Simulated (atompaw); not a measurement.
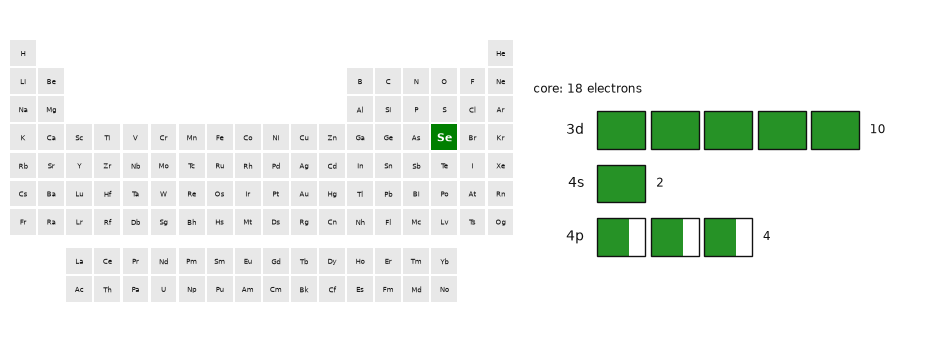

**Figure 1.** Left, the place of selenium in the periodic table; right, the valence shells of the reference configuration: a box for each of the 2l + 1 orbitals, shaded by the share of the shell that is filled, with the electron count at the right.

Pseudopotential generation for Se

System: selenium (Se, Z = 34), core [Ar], reference valence 3d10 4s2 4p4, valence charge 16.
Method: PAW (atompaw) potential, PBEsol, scalar-relativistic, made with atompaw 4.2.0.5.

The input:
```
Se 34
GGA-PBESOL scalarrelativistic loggrid 1500 logderivrange -6 5 276
4 4 3 0 0 0
4 1 4
0 0 0
c
c
c
v
c
c
v
v
3
1.55 1.30 1.35 1.30
y
1.3
n
y
0.9
n
y
0.5
n
y
0.15
n
custom polynom2 7 10 vanderbiltortho sinc
4 0 vpsmatchnc
1.55
1.55
1.35
1.35
0.65
0.65
1.45
```

The lines that ask for output files, and the closing END, are left off the end of the input.

Hardware: 1 CPU thread, shared host.

Launched with:
```bash
atompaw < Se.input > Se.log
```

The program's output:
```
 Completed calculations for Se (AE)

 Exchange-correlation type: GGA, Perdew-Burke-Ernzerhof modified (PBEsol)

 Radial integration grid is logarithmic
 r0 =   2.4881001E-04 h =   8.4595402E-03   n =      1500 rmax =   8.0000000E+01

 Scalar relativistic calculation

 AEatom converged in  50 iterations
   nz     =  34.00
   delta  =       5.523201579244E-17

 All Electron Orbital energies:
  n  l      occupancy      energy
  1  0      2.0000000E+00 -9.1839058E+02
  2  0      2.0000000E+00 -1.1803580E+02
  3  0      2.0000000E+00 -1.5661848E+01
  4  0      2.0000000E+00 -1.2709404E+00
  2  1      6.0000000E+00 -1.0384866E+02
  3  1      6.0000000E+00 -1.1227302E+01
  4  1      4.0000000E+00 -4.7850140E-01
  3  2      1.0000000E+01 -3.9042266E+00

 Total energy
   Total                    :    -4856.60444275858299

 ---
 Completed calculations for Se (SC)

 Exchange-correlation type: GGA, Perdew-Burke-Ernzerhof modified (PBEsol)

 Radial integration grid is logarithmic
 r0 =   2.4881001E-04 h =   8.4595402E-03   n =      1500 rmax =   8.0000000E+01

 Scalar relativistic calculation

 SCatom converged in   2 iterations
   nz     =  34.00
   delta  =       7.856673846189E-18

 Valence Electron Orbital energies:
  n  l      occupancy      energy
   4  0      2.0000000E+00 -1.2709404E+00
   4  1      4.0000000E+00 -4.7850140E-01
   3  2      1.0000000E+01 -3.9042266E+00

 Total energy
   Total                    :    -4856.60444275315058
   Valence                  :     -398.26591449668018

 PAW parameters:
       lmax =            3
         rc =    1.5522783379763911
        irc =         1034
   rc_shape =    1.3106240461117815
    rc_vloc =    1.3557405981982429
    rc_core =    1.3106240461117815
   Vloc: VPS match (norm-conservation) with l= 4;e=   0.0000E+00
   Projector type: improved polynomial pseudization + Vanderbilt ortho.
   Sinc^2 compensation charge shape zeroed at   1.3106E+00

 Number of basis functions     7
 No.   n  nodes  l      Energy         Cp coeff         Occ
  1    4    3    0   -0.1270940E+01  0.4331749E+02  0.2000000E+01
  2  999    4    0    0.1300000E+01  0.5786025E+01  0.0000000E+00
  3    4    2    1   -0.4785014E+00  0.4925262E+03  0.4000000E+01
  4  999    3    1    0.9000000E+00  0.1262134E+03  0.0000000E+00
  5    3    0    2   -0.3904227E+01  0.7761142E+01  0.1000000E+02
  6  999    1    2    0.5000000E+00  0.3362748E+02  0.0000000E+00
  7  999    0    3    0.1500000E+00 -0.4711293E+02  0.0000000E+00

 Eigenvalues of overlap operator (in the basis of projectors):
    1       -3.19729004E+07
    2       -5.11311788E-02
    3       -9.83290374E-06
    4        1.19839233E+00
    5        3.71698799E+02
    6        9.09230785E+03
    7        1.26207252E+04

The overlap operator has at least one negative eigenvalue!
It might be not positive definite...
Program is stopping.
This probably means that your projectors are too similar
or that your PAW basis is incomplete.
Advice: try to change your input parameters (f.i. : reference energies).
```

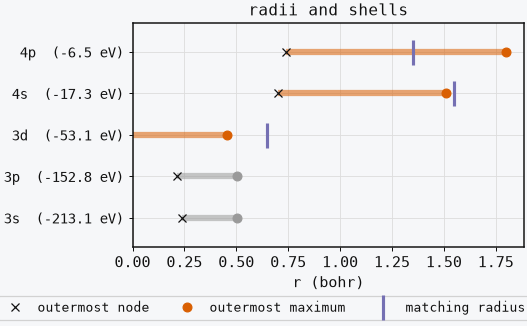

**Figure 2.** Outer shells of the all-electron reference atom: each bar runs from the outermost node (or the nucleus) to the outermost maximum of u(r); the tick is the radius chosen for the pseudo-wave. Shells without a tick have no pseudo-wave of their own. Levels, nodes and maxima are from ld1.x, scalar-relativistic.

- Radii against the shells: 3d: 0.65 bohr, outside the maximum; 4s: 1.55 bohr, outside the maximum; 4p: 1.35 bohr, between node and maximum.

What the run reported:

| quantity | value |
| --- | --- |
| outcome | ended with an error |
| wall time | 7.4 s |

What went wrong:

The generator stopped with the message “atompaw: The overlap operator has at least one negative eigenvalue!”. In words: the overlap operator built from these waves and projectors is not positive definite.
